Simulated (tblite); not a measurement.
**Geometry relaxation, with input and output: C2H9ClO3Si2 (part 2 of 2)**

The same run, continued: C2H9ClO3Si2, SMILES CO[Si@@H](C)O[Si@H](O)Cl; GFN2-xTB geometry optimisation, gas phase (tblite 0.8.0). 

Geometry of the input (Å):
```
C  -2.7337  -1.0233  -0.7708
O  -1.4058  -1.2527  -0.3833
Si -0.3383  0.0309  -0.3164
C  -0.5756  1.0507  1.2110
O  1.1901  -0.5376  -0.4941
Si 2.7494  -0.0512  -0.3965
O  3.2273  0.0047  1.1839
Cl 2.9156  1.8546  -1.1097
H  -3.2396  -0.3322  -0.0828
H  -3.2833  -1.9749  -0.7348
H  -2.7948  -0.6410  -1.7980
H  -0.6558  0.8896  -1.4858
H  -0.3617  0.4521  2.1234
H  0.0920  1.9131  1.2208
H  -1.6067  1.4159  1.3038
H  3.6484  -0.9466  -1.1407
H  3.1657  -0.8401  1.6600
```

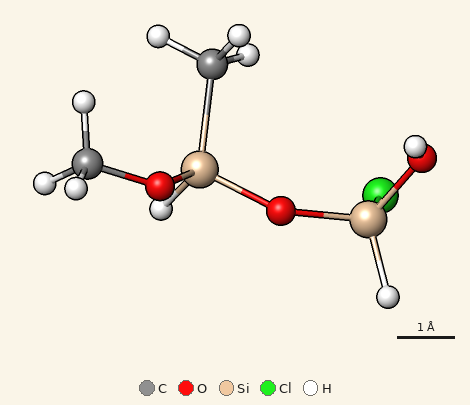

The geometry at step 164 of the log (ball-and-stick view, seen at a tilt).

**Trajectory as extended XYZ, continued**
```
17
Properties=species:S:1:pos:R:3:forces:R:3 step=70 energy=-798.07183
C    -2.6339   -1.1413   -0.6993    0.0020  -0.0030   0.0020
O    -1.2438   -1.0664   -0.6363    0.0020  -0.0020  -0.0010
Si   -0.3527    0.2743   -0.4630   -0.0030   0.0010  -0.0210
C    -0.6363    1.1398    1.2030    0.0000   0.0010  -0.0060
O     1.1357   -0.3622   -0.5303   -0.0030   0.0000  -0.0070
Si    2.7201   -0.0957   -0.4112   -0.0030   0.0000   0.0090
O     3.2092   -0.1629    1.1313    0.0030  -0.0010   0.0040
Cl    3.1820    1.7450   -0.9902    0.0010   0.0210  -0.0030
H    -3.0969   -0.5805    0.1155   -0.0070  -0.0060   0.0040
H    -2.9201   -2.1905   -0.6238   -0.0030  -0.0050   0.0020
H    -2.9967   -0.7382   -1.6476    0.0030   0.0090   0.0030
H    -0.5068    1.1902   -1.5937    0.0060  -0.0050   0.0100
H    -0.5263    0.4404    2.0300    0.0020   0.0050   0.0050
H     0.0749    1.9449    1.3587    0.0100  -0.0020   0.0030
H    -1.6318    1.5695    1.2714   -0.0070   0.0030  -0.0040
H     3.3269   -1.1127   -1.2438   -0.0010  -0.0090  -0.0060
H     2.8895   -0.8417    1.7194   -0.0020  -0.0070   0.0070
17
Properties=species:S:1:pos:R:3:forces:R:3 step=93 energy=-798.07437
C    -2.6371   -1.1625   -0.6652   -0.0130   0.0060   0.0070
O    -1.2463   -1.0827   -0.6271   -0.0070  -0.0200   0.0020
Si   -0.3543    0.2619   -0.4925   -0.0060  -0.0110   0.0270
C    -0.6138    1.1680    1.1552   -0.0100   0.0110   0.0170
O     1.1356   -0.3715   -0.5628    0.0080  -0.0050  -0.0090
Si    2.7116   -0.0821   -0.3939    0.0100   0.0100   0.0000
O     3.1701   -0.1937    1.1552    0.0080  -0.0150   0.0110
Cl    3.1558    1.7920   -0.8780   -0.0070  -0.0080  -0.0140
H    -3.0818   -0.7132    0.2262    0.0110   0.0120  -0.0030
H    -2.9182   -2.2155   -0.7107    0.0260   0.0140  -0.0150
H    -3.0285   -0.6459   -1.5449   -0.0020  -0.0100   0.0110
H    -0.5179    1.1498   -1.6410   -0.0040   0.0160  -0.0260
H    -0.5699    0.4749    1.9937   -0.0010   0.0040   0.0010
H     0.1490    1.9235    1.3175    0.0110  -0.0060  -0.0100
H    -1.5771    1.6686    1.1972   -0.0130  -0.0050  -0.0020
H     3.3496   -1.0572   -1.2547   -0.0030   0.0140   0.0130
H     2.8662   -0.9024    1.7159   -0.0080  -0.0070  -0.0090
17
Properties=species:S:1:pos:R:3:forces:R:3 step=117 energy=-798.07534
C    -2.6294   -1.1701   -0.6446   -0.0030   0.0000   0.0090
O    -1.2381   -1.0954   -0.6186   -0.0020   0.0090  -0.0100
Si   -0.3522    0.2554   -0.5028    0.0000   0.0050   0.0130
C    -0.6109    1.1855    1.1331    0.0000  -0.0030  -0.0040
O     1.1400   -0.3730   -0.5767   -0.0010   0.0070   0.0020
Si    2.7119   -0.0735   -0.3851    0.0020  -0.0020  -0.0040
O     3.1550   -0.2297    1.1649   -0.0050  -0.0030   0.0020
Cl    3.1392    1.8135   -0.8311    0.0010  -0.0020   0.0030
H    -3.0579   -0.7719    0.2778   -0.0090   0.0070   0.0110
H    -2.9109   -2.2182   -0.7481    0.0040  -0.0040  -0.0060
H    -3.0343   -0.6030   -1.4858    0.0080  -0.0050  -0.0010
H    -0.5264    1.1279   -1.6635    0.0010  -0.0010  -0.0030
H    -0.5907    0.5014    1.9802    0.0000   0.0090  -0.0030
H     0.1682    1.9250    1.2931   -0.0050  -0.0070  -0.0050
H    -1.5637    1.7077    1.1590    0.0040  -0.0100  -0.0020
H     3.3682   -1.0220   -1.2602    0.0030   0.0010  -0.0060
H     2.8250   -0.9478    1.6985    0.0020  -0.0010   0.0030
17
Properties=species:S:1:pos:R:3:forces:R:3 step=140 energy=-798.07608
C    -2.6213   -1.1798   -0.6146    0.0180  -0.0060   0.0000
O    -1.2304   -1.0904   -0.6183    0.0180  -0.0030   0.0000
Si   -0.3497    0.2650   -0.5193    0.0060   0.0090   0.0090
C    -0.6220    1.2141    1.1027   -0.0040   0.0030   0.0040
O     1.1474   -0.3517   -0.5892    0.0020   0.0030  -0.0030
Si    2.7202   -0.0710   -0.3776    0.0010   0.0000   0.0000
O     3.1483   -0.3111    1.1654    0.0070   0.0140   0.0170
Cl    3.1676    1.8319   -0.7323   -0.0120  -0.0140   0.0070
H    -3.0323   -0.8082    0.3267   -0.0120   0.0090   0.0000
H    -2.8916   -2.2285   -0.7367   -0.0080  -0.0120   0.0010
H    -3.0501   -0.6000   -1.4345   -0.0030   0.0080   0.0000
H    -0.5249    1.1191   -1.6928   -0.0070   0.0080  -0.0100
H    -0.5699    0.5489    1.9633    0.0030   0.0010  -0.0070
H     0.1291    1.9859    1.2428   -0.0070  -0.0090  -0.0110
H    -1.5947    1.6984    1.1254    0.0050   0.0040   0.0060
H     3.3849   -0.9773   -1.2900   -0.0080  -0.0040  -0.0150
H     2.7824   -1.0332    1.6690    0.0010  -0.0100   0.0030
17
Properties=species:S:1:pos:R:3:forces:R:3 step=164 energy=-798.07741
C    -2.6016   -1.2035   -0.5716   -0.0030   0.0020   0.0030
O    -1.2126   -1.0893   -0.5965    0.0010  -0.0160   0.0040
Si   -0.3573    0.2858   -0.5479   -0.0030  -0.0070   0.0220
C    -0.6340    1.2763    1.0471    0.0010   0.0040   0.0020
O     1.1499   -0.3050   -0.6166    0.0020  -0.0040   0.0070
Si    2.7209   -0.0689   -0.3500    0.0050   0.0120   0.0110
O     3.1281   -0.4435    1.1721   -0.0150  -0.0110   0.0000
Cl    3.1868    1.8544   -0.5213   -0.0020   0.0060  -0.0050
H    -3.0035   -0.8613    0.3850    0.0030   0.0050   0.0040
H    -2.8575   -2.2537   -0.7132   -0.0010   0.0020  -0.0070
H    -3.0549   -0.6095   -1.3681   -0.0050  -0.0110  -0.0090
H    -0.5638    1.0954   -1.7473    0.0100   0.0090  -0.0130
H    -0.5166    0.6456    1.9270    0.0010   0.0080  -0.0050
H     0.0783    2.0911    1.1338    0.0000  -0.0010   0.0030
H    -1.6303    1.7089    1.0864    0.0050   0.0000   0.0020
H     3.3896   -0.8953   -1.3327    0.0000  -0.0030  -0.0080
H     2.7716   -1.2155    1.6040    0.0010   0.0040  -0.0120
17
Properties=species:S:1:pos:R:3:forces:R:3 step=187 energy=-798.07905
C    -2.5888   -1.2359   -0.5410   -0.0010   0.0070   0.0030
O    -1.2020   -1.0932   -0.5239    0.0000   0.0100  -0.0060
Si   -0.3644    0.2948   -0.5422   -0.0210  -0.0050  -0.0320
C    -0.6358    1.3616    1.0037    0.0100  -0.0010   0.0110
O     1.1485   -0.2829   -0.6041   -0.0020   0.0270   0.0100
Si    2.7182   -0.0576   -0.3217    0.0170  -0.0130   0.0090
O     3.1249   -0.6183    1.1429   -0.0030   0.0030  -0.0240
Cl    3.1696    1.8779   -0.2678   -0.0140  -0.0280   0.0000
H    -3.0298   -0.8607    0.3856    0.0010   0.0000   0.0040
H    -2.8190   -2.2966   -0.6459    0.0050   0.0070   0.0060
H    -3.0277   -0.6881   -1.3779    0.0070  -0.0040  -0.0040
H    -0.5804    1.0437   -1.7822    0.0050  -0.0120   0.0280
H    -0.4395    0.7939    1.9119   -0.0010  -0.0010  -0.0070
H     0.0295    2.2202    1.0106   -0.0070  -0.0120  -0.0050
H    -1.6538    1.7371    1.0685    0.0080  -0.0020  -0.0140
H     3.3941   -0.7534   -1.3991   -0.0110   0.0190   0.0170
H     2.7492   -1.4306    1.4727    0.0060   0.0060   0.0030
17
Properties=species:S:1:pos:R:3:forces:R:3 step=211 energy=-798.07999
C    -2.5916   -1.2389   -0.5374   -0.0030   0.0020   0.0070
O    -1.2050   -1.0979   -0.5151    0.0000   0.0000   0.0060
Si   -0.3688    0.2900   -0.5387    0.0010   0.0020  -0.0110
C    -0.6402    1.3760    0.9925    0.0030   0.0080   0.0100
O     1.1454   -0.2859   -0.5692    0.0030   0.0060  -0.0150
Si    2.7183   -0.0527   -0.3135   -0.0070  -0.0150   0.0150
O     3.1607   -0.6768    1.1132   -0.0030  -0.0240   0.0150
Cl    3.1423    1.8834   -0.1740   -0.0010   0.0120  -0.0090
H    -3.0425   -0.7994    0.3553   -0.0050   0.0070   0.0060
H    -2.8226   -2.3040   -0.5691    0.0000  -0.0010  -0.0040
H    -3.0183   -0.7507   -1.4164    0.0030  -0.0040   0.0000
H    -0.5763    1.0255   -1.7865    0.0090  -0.0010   0.0040
H    -0.4437    0.8204    1.9079   -0.0130  -0.0040  -0.0020
H     0.0301    2.2300    0.9852    0.0070   0.0050   0.0010
H    -1.6547    1.7607    1.0528   -0.0040  -0.0130  -0.0070
H     3.3878   -0.6818   -1.4337   -0.0050   0.0050   0.0030
H     2.7718   -1.4858    1.4368    0.0130   0.0170  -0.0170
17
Properties=species:S:1:pos:R:3:forces:R:3 step=234 energy=-798.08128
C    -2.5938   -1.2292   -0.5179    0.0010   0.0000   0.0030
O    -1.2056   -1.1023   -0.4997    0.0020   0.0030  -0.0050
Si   -0.3617    0.2807   -0.5402    0.0020   0.0030   0.0040
C    -0.6605    1.3838    0.9737   -0.0020  -0.0020  -0.0030
O     1.1511   -0.3003   -0.5441    0.0000   0.0020   0.0010
Si    2.7219   -0.0418   -0.2996   -0.0010  -0.0050   0.0030
O     3.2021   -0.7364    1.0815   -0.0010   0.0020  -0.0090
Cl    3.0975    1.8955   -0.0628    0.0030  -0.0010   0.0000
H    -3.0479   -0.6904    0.3168   -0.0030  -0.0010   0.0010
H    -2.8374   -2.2888   -0.4378   -0.0010  -0.0030  -0.0020
H    -3.0058   -0.8343   -1.4494    0.0030   0.0000   0.0000
H    -0.5457    0.9998   -1.8010    0.0010  -0.0030   0.0010
H    -0.5222    0.8248    1.8975   -0.0030   0.0020   0.0020
H     0.0327    2.2191    0.9939    0.0020  -0.0010  -0.0020
H    -1.6663    1.7948    0.9867   -0.0020   0.0010   0.0000
H     3.3919   -0.5866   -1.4631   -0.0030   0.0030   0.0030
H     2.8425   -1.5761    1.3554    0.0010  -0.0010   0.0010
17
Properties=species:S:1:pos:R:3:forces:R:3 step=258 energy=-798.08181
C    -2.5818   -1.2479   -0.4747    0.0020  -0.0010  -0.0010
O    -1.1951   -1.1030   -0.4573    0.0000   0.0010   0.0010
Si   -0.3619    0.2848   -0.5398    0.0010   0.0010   0.0000
C    -0.6927    1.4487    0.9201    0.0000   0.0010   0.0020
O     1.1544   -0.2848   -0.4956   -0.0010   0.0010   0.0020
Si    2.7290   -0.0369   -0.2693   -0.0020   0.0010  -0.0010
O     3.2456   -0.8808    1.0109    0.0010  -0.0020   0.0030
Cl    3.0982    1.8673    0.1677    0.0000   0.0000  -0.0010
H    -3.0448   -0.6930    0.3445    0.0000   0.0000  -0.0010
H    -2.8116   -2.3082   -0.3666   -0.0020   0.0000  -0.0020
H    -2.9963   -0.8836   -1.4174    0.0000   0.0000   0.0000
H    -0.5293    0.9477   -1.8334    0.0000  -0.0010   0.0010
H    -0.5908    0.9254    1.8692    0.0000  -0.0010   0.0000
H     0.0113    2.2752    0.9294   -0.0020   0.0000   0.0000
H    -1.6929    1.8721    0.8855    0.0010   0.0010  -0.0020
H     3.3821   -0.4381   -1.4989   -0.0020  -0.0010  -0.0030
H     2.8695   -1.7329    1.2160    0.0030   0.0010   0.0000
```

Run time: the GFN2-xTB geometry optimisation behind this (17 atoms in its input) needed 1.8 s of wall time on one thread of Arm Neoverse V2. The host was shared, so the time is rough.
